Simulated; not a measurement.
# Elastic response of random fluorite-type alloy of CaF2 and CdF2 (96 atoms): runs compared

Aim: relax random fluorite-type alloy of CaF2 and CdF2 (96 atoms), then change its volume and shape to read moduli from the stress.

Computed with an electronic-structure code: Kohn-Sham DFT, PBE, PAW (set soft_2), plane waves.

### 1. The cell as built

The cell holds 96 atoms: 24 Cd, 64 F and 8 Ca. Its edges and angles: a = 10.816 Å, b = 10.816 Å, c = 10.816 Å, α = 90.0°, β = 90.0°, γ = 90.0°. It derives from CaF2 (fluorite-type) and CdF2, repeated 2×2×2. Fluorite-type CaF2, 2 x 2 x 2 conventional cells, 24 of 32 Ca sites given to Cd at random (x = 0.750), lattice by Vegard's rule (a = 5.408 Å); every coordinate displaced by a Gaussian of 0.09 Å.

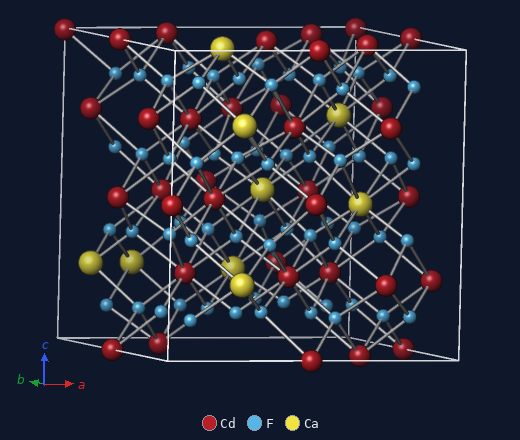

The cell as built. Some periodic images of atoms are drawn too.

What the set-up can't give: The Brillouin zone is sampled at Γ only.

### 2. The reference run

The reference is a single point at the end of the relaxation.

Every strained cell starts from the geometry of this run, and its atoms are relaxed with the cell held.

Its input, with most atom lines left out:

```yaml
crystal:
  lattice:
    - [10.98019, 0.00094, -0.00087]
    - [0.00094, 10.98003, 7.0e-05]
    - [-0.00087, 7.0e-05, 10.98003]
  atoms:
    - { symbol: Cd, position: [0.99893, 0.99857, 0.99939] }
    - { symbol: F, position: [0.12465, 0.12404, 0.12505] }
    - { symbol: F, position: [0.37465, 0.37396, 0.37465] }
    - { symbol: Cd, position: [0.99945, 0.24886, 0.24965] }
    - { symbol: F, position: [0.12475, 0.37329, 0.37431] }
    - { symbol: F, position: [0.37504, 0.12314, 0.12439] }
    - { symbol: Ca, position: [0.24972, 0.99866, 0.24971] }
    [... atom lines 8 to 96 left out ...]
kpoints:
  mp_grid: { grid: [1, 1, 1] }
hamiltonian:
  xc: pbe
scf:
  occupations: { method: fermi_dirac, width: 0.025 }
output:
  forces: true
  stress: true
  populations: true
  dos:
    method: { smearing: { sigma: 0.15 } }
    de: 0.1
    projected: { site_lists: { Ca: [Ca], Cd: [Cd], F: [F] } }
  eigenvalues: true
  write_density: true
  write_potential: true
  volumetric_format: npy
```

* free energy per atom: -2754.6892 eV/atom
* r.m.s. force component: 0.00062 eV/Å
* pressure: 0.03798 GPa

Filled and empty levels are parted by 3.49 eV at Γ alone; the mesh holds the band edges only if they fold onto it, so the gap at this level can be narrower or closed, while semilocal functionals tend to narrow gaps against experiment.

### 3. The runs

Each row is one run, on 4 threads of Arm Neoverse V1, shared host. The free energy is the program's total, comparable only between runs with the same functional, potentials and atoms.

| run | atoms | outcome | ionic steps, all passes | free energy (eV) | time | host memory (GiB) |
| --- | --- | --- | --- | --- | --- | --- |
| Single point at the start | 96 | converged | - | -264441.157 | 24 s | 2.1 |
| Cell and atoms relaxed | 96 | converged | 7 | -264450.168 | 2.8 min | 2.2 |
| Single point at the relaxed geometry | 96 | converged | - | -264450.168 | 34 s | 2.2 |
| Volume -3 % | 96 | converged | 2 | -264449.846 | 45 s | 2.2 |
| Volume +3 % | 96 | converged | 2 | -264449.910 | 49 s | 2.3 |
| Volume -6 % | 96 | converged | 2 | -264448.668 | 47 s | 2.0 |
| Volume +6 % | 96 | converged | 2 | -264449.036 | 54 s | 2.3 |
| Volume -10 % | 96 | converged | 2 | -264445.616 | 52 s | 2.0 |
| Stretched by 1 % along x | 96 | converged | 2 | -264450.120 | 48 s | 2.2 |
| Compressed by 1 % along x | 96 | converged | 2 | -264450.127 | 46 s | 2.2 |
| Sheared by 2 % in xy | 96 | converged | 2 | -264450.157 | 46 s | 2.2 |

In some runs the program notes that the SCF threshold is loose for the stress.

### 4. Pressure against volume

Atoms are relaxed at each volume, in the scaled cell.

| volume change (%) | volume (Å³/atom) | energy change (meV/atom) | pressure (GPa) | largest move on relaxing (Å) | bonds | gap (eV) |
| --- | --- | --- | --- | --- | --- | --- |
| -10 | 12.410 | 47.41 | 12.10 | 0.01 | 256 | 3.91 |
| -6 | 12.962 | 15.62 | 6.46 | 0.00 | 256 | 3.74 |
| -3 | 13.376 | 3.35 | 2.98 | 0.00 | 256 | 3.62 |
| +0 | 13.789 | 0.00 | 0.04 | - | 256 | 3.49 |
| +3 | 14.203 | 2.68 | -2.42 | 0.00 | 256 | 3.38 |
| +6 | 14.617 | 11.78 | -4.49 | 0.00 | 256 | 3.27 |

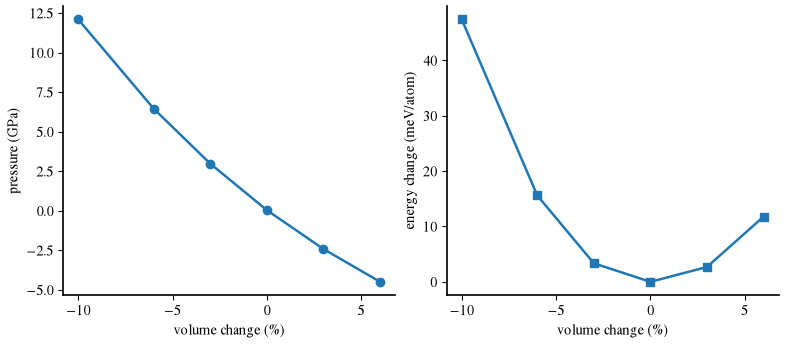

Pressure and energy against volume.

### 5. Uniaxial strain and shear

Stress (GPa, compression positive) less that of the relaxed cell, atoms relaxed:

| strain | xx | yy | zz | xy | energy change (meV/atom) |
| --- | --- | --- | --- | --- | --- |
| stretched by 1 % along x | -1.567 | -0.516 | -0.515 | 0.000 | 0.49 |
| compressed by 1 % along x | 1.654 | 0.562 | 0.561 | 0.000 | 0.43 |
| sheared by 2 % in xy | 0.049 | 0.049 | 0.043 | -0.438 | 0.11 |

### 6. Findings

The bulk modulus, from the slope of pressure against ln V over the three points nearest the relaxed volume, is 89.9 GPa; a quadratic over all points gives a pressure derivative of about 5.1. The gap goes from 3.91 eV at the smallest volume to 3.27 eV at the largest, -3.9 eV per unit of ln V by a straight line, on the run's k-points. In the Cartesian axes of the cell, finite differences give C11 = 161, C12 = 53.9, C13 = 53.8 and C66 = 21.9 GPa (the shear of 2 % is the engineering strain, εxy = 0.01). The mean of C11, C12 and C13, which equals the bulk modulus in a cubic or isotropic solid, is 89.6 GPa: it agrees with the bulk modulus within 10 %.

Caveats: Strains are finite and relaxations stop at the force tolerance of the input, which can leave moduli too stiff; they are those of a static cell at zero temperature. Volumes are changed with the cell's shape held, so in an anisotropic solid the modulus lies over the one under free hydrostatic load. The program notes that the SCF threshold of the relaxations is loose for the stress. The host structure and its lattice constant were typed by rule, without a check against the phase diagram.

The DFT runs together took 10 min of wall time.

[Logs are printed without paths, hosts, clocks, repeated set-up lines and the standing remarks that a program may print on its own settings, such as how far it seeks lower states.]

[Hosts, paths, dates, database ids (printed as entryN), source tags and the programs' standing remarks are cut or masked in the printed files.]
